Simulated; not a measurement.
# H2O on Al(110), hollow start, 2x2 cell: photoemission fingerprints, part 2 of 5

Wanted: core-level shifts and unfolded surface bands for H2O on Al(110), hollow start, 2x2 cell.

DFT, PBE, plane-wave PAW, default files, scalar-relativistic.

So far: The structure; The clean face.

### Step 2. The clean face (continued)

The planar mean, electrostatic potential oscillates, so the rows of the table below give means over windows of 1 Å about each position, cut where the curve ends. Its maxima inside the range that stand out by 2 % of the span (Å: eV): 8.9: -4.24, 10.4: -4.28, 11.8: -4.38. Its minima: 8.2: -5.26, 9.6: -5.28, 11.1: -5.35, 12.5: -5.78.

From the Fermi level. Planar mean, electrostatic potential against z; means over each step:

| z (Å) | planar mean, electrostatic potential (eV) |
| --- | --- |
| 0 | 3.94 |
| 1 | 3.94 |
| 2 | 3.94 |
| 3 | 3.94 |
| 4 | 3.93 |
| 5 | 3.84 |
| 6 | 2.87 |
| 7 | -1.98 |
| 8 | -4.72 |
| 9 | -4.54 |
| 10 | -4.75 |
| 11 | -4.95 |
| 12 | -4.91 |
| 13 | -4.35 |
| 14 | 0.0446 |
| 15 | 3.50 |
| 16 | 3.91 |
| 17 | 3.95 |
| 18 | 3.95 |
| 19 | 3.95 |
| 20 | 3.95 |

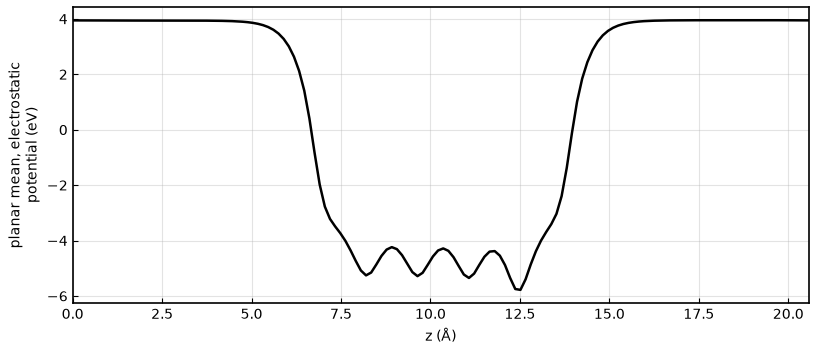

Planar mean, electrostatic potential, plotted against z.

The spectra weight each projected shell by its atomic cross section (Dirac–Hartree–Slater) and angular factor, for linear light with the analyser at 54.7° from the polarisation. Broadening, on top of any smearing of the DOS itself: a Gaussian of 0.3 eV and a Lorentzian of 0.05 eV plus 0 times the binding energy (full widths), Fermi edge at 300 K. Each atom is damped by exp[−depth/(λ cos θ)], θ = 75° from the normal, λ from the universal curve. Curves are cut 10 eV under the photon energy, above any shell that the free atom's threshold puts out of reach, or at the lower edge of the window: 11.2 eV at 21.2 eV, 12.4 eV at 150 eV, 12.4 eV at 600 eV, 12.4 eV at 1486.7 eV and 12.4 eV at 9251.7 eV. Dipole terms alone, which is rough above 3 keV; no background, satellites or final-state effects.

How the area divides among the shells (%):

| shell | 21.2 eV | 150 eV | 600 eV | 1486.7 eV | 9251.7 eV |
| --- | --- | --- | --- | --- | --- |
| Al 3s | 53.7 | 45.3 | 67.2 | 81.9 | 96.1 |
| Al 3p | 46.3 | 54.7 | 32.8 | 18.1 | 3.9 |

Cross sections used, in Mb an electron:

```
shell  21.2 eV  150 eV  600 eV  1486.7 eV  9251.7 eV
Al 3s     0.15   0.028  0.0025     3.5e-4     2.9e-6
Al 3p    0.070   0.018  6.3e-4     4.0e-5     5.9e-8
```

The DOS rests on a finite mesh, so a small value at the Fermi level is uncertain. At the Fermi level the DOS is 1.19 states/eV a cell, and on the broadened curves Al 3p holds 66 % of the total there.

### Step 3. Relaxation

System of this step: Al20H2O. The cell holds 23 atoms: 2 H, 1 O and 20 Al. Cell: a = 8.080 Å, b = 5.713 Å, c = 22.413 Å, α = 90.0°, β = 90.0°, γ = 90.0°. It derives from Al. How the cell was made: adsorbate; added: H2O; site: hollow; coverage 0.25 monolayer; cell: 2x2; on one face. Regions: ad, 3 atoms (2 H and 1 O); L1, 4 atoms (4 Al); L2, 4 atoms (4 Al); L3, 4 atoms (4 Al); rest, 8 atoms (8 Al). Vacuum lies along c.

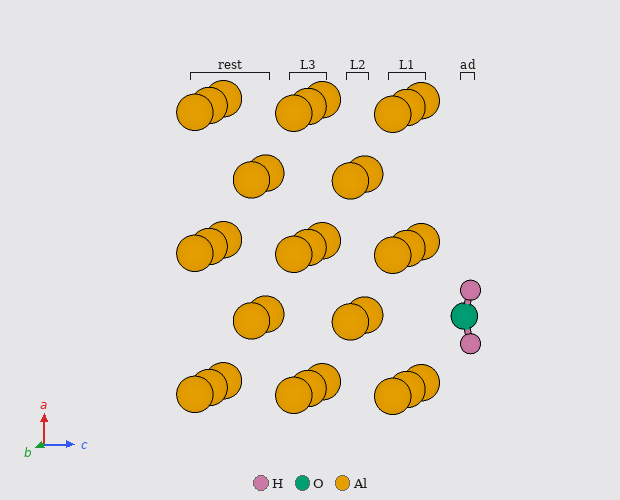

The cell of this step (hydrogen pink, oxygen teal, aluminium orange). Some periodic images of atoms are drawn too.

Levels and vacuum steps follow bond lengths, so the atoms are relaxed first. 12 atoms are held to stand for the bulk. A dipole correction cancels the field between unlike faces.

File input.yaml:

```yaml
crystal:
  lattice:
    - [8.08, 0.0, 0.0]
    - [0.0, 5.713422792, 0.0]
    - [0.0, 0.0, 22.413422792]
  atoms:
    - { symbol: H, position: [0.34631211, 0.337513215, 0.665379087] }
    - { symbol: H, position: [0.156432233, 0.337513215, 0.665379087] }
    - { symbol: O, position: [0.250169332, 0.25, 0.654225056] }
    - { symbol: Al, position: [0.0, 0.0, 0.58953168] }
    - { symbol: Al, position: [0.5, 0.0, 0.58953168] }
    - { symbol: Al, position: [0.0, 0.5, 0.58953168] }
    - { symbol: Al, position: [0.5, 0.5, 0.58953168] }
    - { symbol: Al, position: [0.25, 0.25, 0.525803988] }
    - { symbol: Al, position: [0.75, 0.25, 0.525803988] }
    - { symbol: Al, position: [0.25, 0.75, 0.525803988] }
    - { symbol: Al, position: [0.75, 0.75, 0.525803988] }
    - { symbol: Al, position: [0.0, 0.0, 0.462076297] }
    - { symbol: Al, position: [0.5, 0.0, 0.462076297] }
    - { symbol: Al, position: [0.0, 0.5, 0.462076297] }
    - { symbol: Al, position: [0.5, 0.5, 0.462076297] }
    - { symbol: Al, position: [0.25, 0.25, 0.398348605] }
    - { symbol: Al, position: [0.75, 0.25, 0.398348605] }
    - { symbol: Al, position: [0.25, 0.75, 0.398348605] }
    - { symbol: Al, position: [0.75, 0.75, 0.398348605] }
    - { symbol: Al, position: [0.0, 0.0, 0.334620913] }
    - { symbol: Al, position: [0.5, 0.0, 0.334620913] }
    - { symbol: Al, position: [0.0, 0.5, 0.334620913] }
    - { symbol: Al, position: [0.5, 0.5, 0.334620913] }
kpoints:
  mp_grid: { grid: [4, 6, 1] }
scf:
  occupations: { method: fermi_dirac, width: 0.05 }
  n_extra_bands: 17
hamiltonian:
  xc: pbe
  pseudopotentials: { kind: paw }
output:
  forces: true
  write_potential: true
  volumetric_format: []
efield:
  axis: 3
  dipole_correction: true
relax:
  f_tol: 0.03
  max_steps: 45
  constraints: [{ sites: [11, 12, 13, 14, 15, 16, 17, 18, 19, 20, 21, 22] }]
```

Started as:

```sh
$ dft run input.yaml --threads 4 --pin off --max-ram 12288MiB --backend cpu --events-out ev --progress --plain --runs-dir out
```

Numbers of over 12 decimals in the logs are rounded to 6 here.

Output:

```text
[...]
Crystal: 23 atoms, lattice volume = 1034.703 Å³
Basis set: ecut = 420 eV, 20287 PW (Γ), exchange–correlation on 120×80×300 points (8 copies of the dense FFT grid, shifted against one another)
Bands: 51, of which v1, the nominal top of the filled ones, is band 34 counted from 1 (33 counted from 0)
Symmetry: 1 space group operations
[...]
k-points: 14 of 24 (time reversal used)
[...]
SCF iter   1: F=—  HF=-11343.051059 eV  |F-HF|=—  |Δ(HF+E_count)|=         —  Δρ=1.40e-3  dr2=4.10e-2  ethr=1.77e-3  p=0.088 e·Å  D=1.53e-2 V/Å  ΔV_dip=-0.34 eV  dr2_dipole=2.44e-3  V_vac-E_F(+/−)=3.63/3.97 eV  ⟨swp⟩=10.4  Hψ=4408  notcnv=0  defer=7
[...]
SCF iter   6: F=-11343.047857 eV  HF=-11343.047856 eV  |F-HF|=1.90e-7  |Δ(HF+E_count)|=   8.76e-7  Δρ=4.15e-6  dr2=2.94e-7  ethr=5.36e-9  p=0.082 e·Å  D=1.43e-2 V/Å  ΔV_dip=-0.32 eV  dr2_dipole=1.46e-8  V_vac-E_F(+/−)=3.63/3.95 eV  ⟨swp⟩=10.9  Hψ=6239  notcnv=0
SCF 1 converged in 6 iterations: F = -11343.047857 eV  dr2 = 2.94e-7
[...]
relax step   1: F+E_penalty+E_count = -11343.04785663 eV  Δ(F+E_penalty+E_count) = +0.000e0 eV  max|allowed force component| = 1.986e0 eV/Å  Δτ_max = 0.0000 Å  (6 SCF iters, dr2 threshold 2.25e-5 eV, accepted)
[...]
SCF iter   5: F=-11343.475601 eV  HF=-11343.475619 eV  |F-HF|=1.80e-5  |Δ(HF+E_count)|=   4.33e-5  Δρ=5.68e-5  dr2=2.85e-5  ethr=1.47e-7  p=0.028 e·Å  D=4.91e-3 V/Å  ΔV_dip=-0.11 eV  dr2_dipole=8.85e-7  V_vac-E_F(+/−)=3.84/3.95 eV  ⟨swp⟩=12.7  Hψ=7138  notcnv=0
SCF 2 converged in 5 iterations: F = -11343.475601 eV  dr2 = 2.85e-5
[...]
relax step   2: F+E_penalty+E_count = -11343.47560145 eV  Δ(F+E_penalty+E_count) = -4.277e-1 eV  max|allowed force component| = 6.238e-1 eV/Å  Δτ_max = 0.1949 Å  (5 SCF iters, dr2 threshold 1.00e-4 eV, accepted)
SCF iter   1: F=—  HF=-11343.639112 eV  |F-HF|=—  |Δ(HF+E_count)|=         —  Δρ=6.30e-3  dr2=1.76e-1  ethr=1.82e-3  p=0.028 e·Å  D=4.91e-3 V/Å  ΔV_dip=-0.11 eV  dr2_dipole=1.61e-2  V_vac-E_F(+/−)=3.85/3.96 eV  ⟨swp⟩=4.1  Hψ=2222  notcnv=0  defer=19
[...]
SCF iter   5: F=-11343.597285 eV  HF=-11343.597301 eV  |F-HF|=1.59e-5  |Δ(HF+E_count)|=   3.56e-5  Δρ=4.79e-5  dr2=2.31e-5  ethr=3.58e-8  p=-0.046 e·Å  D=-8.11e-3 V/Å  ΔV_dip=0.18 eV  dr2_dipole=1.58e-8  V_vac-E_F(+/−)=4.14/3.96 eV  ⟨swp⟩=12.8  Hψ=7008  notcnv=0
SCF 3 converged in 5 iterations: F = -11343.597285 eV  dr2 = 2.31e-5
[...]
relax step   3: F+E_penalty+E_count = -11343.59728479 eV  Δ(F+E_penalty+E_count) = -1.217e-1 eV  max|allowed force component| = 8.504e-1 eV/Å  Δτ_max = 0.1966 Å  (5 SCF iters, dr2 threshold 2.43e-5 eV, accepted)
[... from here on, the SCF cycles and remarks between the steps are left out ...]
relax step   4: F+E_penalty+E_count = -11343.71394121 eV  Δ(F+E_penalty+E_count) = -1.167e-1 eV  max|allowed force component| = 5.134e-1 eV/Å  Δτ_max = 0.2000 Å  (6 SCF iters, dr2 threshold 7.13e-5 eV, accepted)
relax step   5: F+E_penalty+E_count = -11343.79365816 eV  Δ(F+E_penalty+E_count) = -7.972e-2 eV  max|allowed force component| = 2.818e-1 eV/Å  Δτ_max = 0.2000 Å  (6 SCF iters, dr2 threshold 9.60e-5 eV, accepted)
relax step   6: F+E_penalty+E_count = -11343.83182261 eV  Δ(F+E_penalty+E_count) = -3.816e-2 eV  max|allowed force component| = 4.347e-1 eV/Å  Δτ_max = 0.1925 Å  (5 SCF iters, dr2 threshold 2.39e-5 eV, accepted)
relax step   7: F+E_penalty+E_count = -11343.86106802 eV  Δ(F+E_penalty+E_count) = -2.925e-2 eV  max|allowed force component| = 3.866e-2 eV/Å  Δτ_max = 0.1982 Å  (6 SCF iters, dr2 threshold 5.69e-5 eV, accepted)
relax step   8: F+E_penalty+E_count = -11343.86107004 eV  Δ(F+E_penalty+E_count) = -2.018e-6 eV  max|allowed force component| = 3.874e-2 eV/Å  Δτ_max = 0.0000 Å  (3 SCF iters, accepted)
relax step   9: F+E_penalty+E_count = -11343.87007216 eV  Δ(F+E_penalty+E_count) = -9.002e-3 eV  max|allowed force component| = 3.023e-2 eV/Å  Δτ_max = 0.1279 Å  (8 SCF iters, accepted)
relax step  10: F+E_penalty+E_count = -11343.87385446 eV  Δ(F+E_penalty+E_count) = -3.782e-3 eV  max|allowed force component| = 4.823e-1 eV/Å  Δτ_max = 0.1951 Å  (8 SCF iters, accepted)
relax step  11: F+E_penalty+E_count = -11343.87846984 eV  Δ(F+E_penalty+E_count) = -4.615e-3 eV  max|allowed force component| = 1.455e-1 eV/Å  Δτ_max = 0.1105 Å  (6 SCF iters, dr2 threshold 1.00e-4 eV, accepted)
relax step  12: F+E_penalty+E_count = -11343.88847214 eV  Δ(F+E_penalty+E_count) = -1.000e-2 eV  max|allowed force component| = 1.489e-1 eV/Å  Δτ_max = 0.2000 Å  (7 SCF iters, dr2 threshold 1.93e-6 eV, accepted)
relax step  13: F+E_penalty+E_count = -11343.88389937 eV  Δ(F+E_penalty+E_count) = +4.573e-3 eV  max|allowed force component| = 9.429e-1 eV/Å  Δτ_max = 0.1968 Å  (6 SCF iters, dr2 threshold 2.02e-6 eV, rejected (line search))
relax step  14: F+E_penalty+E_count = -11343.89682509 eV  Δ(F+E_penalty+E_count) = -8.353e-3 eV  max|allowed force component| = 1.370e-1 eV/Å  Δτ_max = 0.0984 Å  (7 SCF iters, accepted)
relax step  15: F+E_penalty+E_count = -11343.90545270 eV  Δ(F+E_penalty+E_count) = -8.628e-3 eV  max|allowed force component| = 2.302e-1 eV/Å  Δτ_max = 0.0974 Å  (5 SCF iters, dr2 threshold 1.59e-5 eV, accepted)
relax step  16: F+E_penalty+E_count = -11343.91472624 eV  Δ(F+E_penalty+E_count) = -9.274e-3 eV  max|allowed force component| = 6.809e-1 eV/Å  Δτ_max = 0.1463 Å  (6 SCF iters, dr2 threshold 4.49e-5 eV, accepted)
relax step  17: F+E_penalty+E_count = -11343.93311698 eV  Δ(F+E_penalty+E_count) = -1.839e-2 eV  max|allowed force component| = 4.634e-1 eV/Å  Δτ_max = 0.1954 Å  (6 SCF iters, dr2 threshold 1.00e-4 eV, accepted)
relax step  18: F+E_penalty+E_count = -11343.95724368 eV  Δ(F+E_penalty+E_count) = -2.413e-2 eV  max|allowed force component| = 3.235e-1 eV/Å  Δτ_max = 0.1962 Å  (6 SCF iters, dr2 threshold 9.94e-5 eV, accepted)
relax step  19: F+E_penalty+E_count = -11343.98143321 eV  Δ(F+E_penalty+E_count) = -2.419e-2 eV  max|allowed force component| = 4.575e-1 eV/Å  Δτ_max = 0.1978 Å  (6 SCF iters, dr2 threshold 4.85e-5 eV, accepted)
relax step  20: F+E_penalty+E_count = -11344.02004596 eV  Δ(F+E_penalty+E_count) = -3.861e-2 eV  max|allowed force component| = 4.756e-1 eV/Å  Δτ_max = 0.1960 Å  (5 SCF iters, dr2 threshold 1.00e-4 eV, accepted)
relax step  21: F+E_penalty+E_count = -11344.06649609 eV  Δ(F+E_penalty+E_count) = -4.645e-2 eV  max|allowed force component| = 5.396e-1 eV/Å  Δτ_max = 0.1949 Å  (6 SCF iters, dr2 threshold 1.00e-4 eV, accepted)
relax step  22: F+E_penalty+E_count = -11344.10005260 eV  Δ(F+E_penalty+E_count) = -3.356e-2 eV  max|allowed force component| = 5.759e-1 eV/Å  Δτ_max = 0.1948 Å  (5 SCF iters, dr2 threshold 1.00e-4 eV, accepted)
relax step  23: F+E_penalty+E_count = -11344.12345468 eV  Δ(F+E_penalty+E_count) = -2.340e-2 eV  max|allowed force component| = 7.500e-2 eV/Å  Δτ_max = 0.2000 Å  (5 SCF iters, dr2 threshold 1.00e-4 eV, accepted)
relax step  24: F+E_penalty+E_count = -11344.13157093 eV  Δ(F+E_penalty+E_count) = -8.116e-3 eV  max|allowed force component| = 9.256e-2 eV/Å  Δτ_max = 0.2000 Å  (7 SCF iters, accepted)
relax step  25: F+E_penalty+E_count = -11344.13590209 eV  Δ(F+E_penalty+E_count) = -4.331e-3 eV  max|allowed force component| = 5.161e-2 eV/Å  Δτ_max = 0.1061 Å  (7 SCF iters, accepted)
relax step  26: F+E_penalty+E_count = -11344.13789320 eV  Δ(F+E_penalty+E_count) = -1.991e-3 eV  max|allowed force component| = 6.734e-2 eV/Å  Δτ_max = 0.0792 Å  (6 SCF iters, accepted)
relax step  27: F+E_penalty+E_count = -11344.13858829 eV  Δ(F+E_penalty+E_count) = -6.951e-4 eV  max|allowed force component| = 9.254e-3 eV/Å  Δτ_max = 0.0495 Å  (5 SCF iters, dr2 threshold 1.41e-6 eV, accepted)
relax step  28: F+E_penalty+E_count = -11344.13858873 eV  Δ(F+E_penalty+E_count) = -4.393e-7 eV  max|allowed force component| = 8.387e-3 eV/Å  Δτ_max = 0.0000 Å  (3 SCF iters, accepted)
relax step  29: F+E_penalty+E_count = -11344.13502495 eV  Δ(F+E_penalty+E_count) = +3.564e-3 eV  max|allowed force component| = 4.149e-1 eV/Å  Δτ_max = 0.1138 Å  (7 SCF iters, rejected (line search))
relax step  30: F+E_penalty+E_count = -11344.13877507 eV  Δ(F+E_penalty+E_count) = -1.863e-4 eV  max|allowed force component| = 6.915e-3 eV/Å  Δτ_max = 0.0246 Å  (7 SCF iters, accepted)
relax step  31: F+E_penalty+E_count = -11344.13888094 eV  Δ(F+E_penalty+E_count) = -1.059e-4 eV  max|allowed force component| = 4.780e-2 eV/Å  Δτ_max = 0.0448 Å  (6 SCF iters, accepted)
relax step  32: F+E_penalty+E_count = -11344.13893543 eV  Δ(F+E_penalty+E_count) = -5.448e-5 eV  max|allowed force component| = 2.054e-2 eV/Å  Δτ_max = 0.0039 Å  (4 SCF iters, dr2 threshold 1.55e-6 eV, accepted)
[...]
SCF iter   3: F=-11344.138935 eV  HF=-11344.138935 eV  |F-HF|=4.47e-10  |Δ(HF+E_count)|=   2.51e-9  Δρ=8.20e-7  dr2=6.07e-9  ethr=1.04e-10  p=0.138 e·Å  D=2.41e-2 V/Å  ΔV_dip=-0.54 eV  dr2_dipole=2.37e-11  V_vac-E_F(+/−)=3.46/4.00 eV  ⟨swp⟩=8.7  Hψ=4946  notcnv=0
SCF 33 converged in 3 iterations: F = -11344.138935 eV  dr2 = 6.07e-9
relax step  33: F+E_penalty+E_count = -11344.13893546 eV  Δ(F+E_penalty+E_count) = -3.059e-8 eV  max|allowed force component| = 2.049e-2 eV/Å  Δτ_max = 0.0000 Å  (3 SCF iters, accepted)
NSCF: frozen V_eff on 14 k-points
the band table was solved once a step of the walk had ended and its energy, with any forces and stress, was formed, with the checks that follow a solve (5210 applications of the Hamiltonian). They found nothing against the state; the energy, forces and stress were not computed again (output.eigenvalues in the input reference)
[...]
SCF converged after 3 iterations
Free energy (F): -11344.138935 eV
[...]
Internal energy: -11344.090626 eV  (E = F + TS)
E sigma→0 (E₀):  -11344.114781 eV
Entropy (-TS):   -0.048309 eV (-2.100 meV/atom)
Fermi energy:    0.213952 eV
Dipole field:    D = 0.024103 V/Å  (p = 0.137824 e·Å, saw-weighted, corrected)
Work function:   Φ+ = 3.4600 eV   Φ− = 4.0002 eV
[...]
--- Forces (eV/Å), atoms counted from 1 ---
  atom   1  H      0.00040038    -0.00864649    -0.00112234
  atom   2  H      0.01896423     0.00999049     0.00355824
  atom   3  O     -0.02048649    -0.00250722    -0.00056354
  atom   4  Al     0.00068302     0.00090553    -0.00081655
  atom   5  Al     0.00077931     0.00137262    -0.00213138
  atom   6  Al     0.00039781    -0.00032432     0.00004081
  atom   7  Al     0.00080718    -0.00015824     0.00018664
  atom   8  Al    -0.00010221     0.00035041     0.00012991
  atom   9  Al    -0.00025732     0.00017388     0.00046691
  atom  10  Al    -0.00065575     0.00000584    -0.00108459
  atom  11  Al     0.00030767    -0.00022530    -0.00064614
  atom  12  Al    -0.05365705     0.00357132    -0.08041505
  atom  13  Al     0.04578304    -0.00127767    -0.11284247
  atom  14  Al    -0.08781132    -0.00452115    -0.10348246
  atom  15  Al     0.01927513     0.00343256    -0.15411144
  atom  16  Al    -0.02144692    -0.00077174    -0.12927408
  atom  17  Al     0.04782278     0.00592975    -0.08773914
  atom  18  Al    -0.01815641     0.00486802    -0.12744371
  atom  19  Al     0.04364777    -0.01262912    -0.08676903
  atom  20  Al     0.01335150     0.00889597     0.22945709
  atom  21  Al     0.00259448    -0.00398604     0.22420268
  atom  22  Al     0.02782226    -0.00984074     0.16430092
  atom  23  Al    -0.02006702     0.00538145     0.26609543
  max |Σ_I F_I| component: 1.02e-5 eV/Å
--- Band table (eV; the first three rows and the last of 14) ---
  k-point 0: bands = [... 30 lower, -0.8139, -0.6303, -0.5526, -0.5418, 0.1367, 0.5970, 0.7819, 0.8994, ... 13 higher]
  k-point 1: bands = [... 30 lower, -0.5130, -0.4623, -0.2802, -0.1412, -0.0611, -0.0242, 0.2711, 0.6829, ... 13 higher]
  k-point 2: bands = [... 30 lower, -0.3504, -0.2171, -0.1718, -0.1397, 0.0425, 0.6071, 1.0516, 1.1702, ... 13 higher]
  k-point 13: bands = [... 30 lower, -0.3534, -0.2260, 0.0641, 0.0747, 0.1321, 0.1475, 1.3243, 1.3444, ... 13 higher]
--- Relaxed structure (33 steps of the walk, 31 accepted, 0 SCFs on fresh bases) ---
  F+E_penalty+E_count = -11344.13893546 eV   max|allowed force component| = 2.049e-2 eV/Å
  atoms:
    - { symbol: H, position: [0.355648, 0.174991, 0.680022] }
    - { symbol: H, position: [0.274340, -0.070069, 0.669662] }
    - { symbol: O, position: [0.382851, 0.00847272, 0.674410] }
    - { symbol: Al, position: [-0.00148028, -0.0001614, 0.587186] }
    - { symbol: Al, position: [0.490620, -0.00262422, 0.589011] }
    - { symbol: Al, position: [0.00273826, 0.499526, 0.586141] }
    - { symbol: Al, position: [0.495781, 0.500601, 0.584893] }
    - { symbol: Al, position: [0.249244, 0.249742, 0.525567] }
    - { symbol: Al, position: [0.746907, 0.246796, 0.528660] }
    - { symbol: Al, position: [0.249050, 0.751188, 0.525774] }
    - { symbol: Al, position: [0.747633, 0.751110, 0.528600] }
    - { symbol: Al, position: [0.0, 0.0, 0.462076297] }
    - { symbol: Al, position: [0.5, 0.0, 0.462076297] }
    - { symbol: Al, position: [0.0, 0.5, 0.462076297] }
    - { symbol: Al, position: [0.5, 0.5, 0.462076297] }
    - { symbol: Al, position: [0.25, 0.25, 0.398348605] }
    - { symbol: Al, position: [0.75, 0.25, 0.398348605] }
    - { symbol: Al, position: [0.25, 0.750000, 0.398348605] }
    - { symbol: Al, position: [0.75, 0.750000, 0.398348605] }
    - { symbol: Al, position: [0.0, 0.0, 0.334620913] }
    - { symbol: Al, position: [0.5, 0.0, 0.334620913] }
    - { symbol: Al, position: [0.0, 0.5, 0.334620913] }
    - { symbol: Al, position: [0.5, 0.5, 0.334620913] }
```

Wall time 9.8 min (4 threads of Arm Neoverse V1, shared host); peak memory 1.7 GiB.

(Part 2 of 5 ends here.)

[Logs are printed without paths, hosts, clocks, repeated set-up lines and the standing remarks that a program may print on its own settings, such as how far it seeks lower states.]

[Hosts, paths, dates, database ids (printed as entryN), source tags and the programs' standing remarks are cut or masked in the printed files.]

[Maps of the electrostatic potential energy from the program leave out the sawtooth potential of an applied field or a dipole correction, so their vacuum need not be flat; work functions include it.]
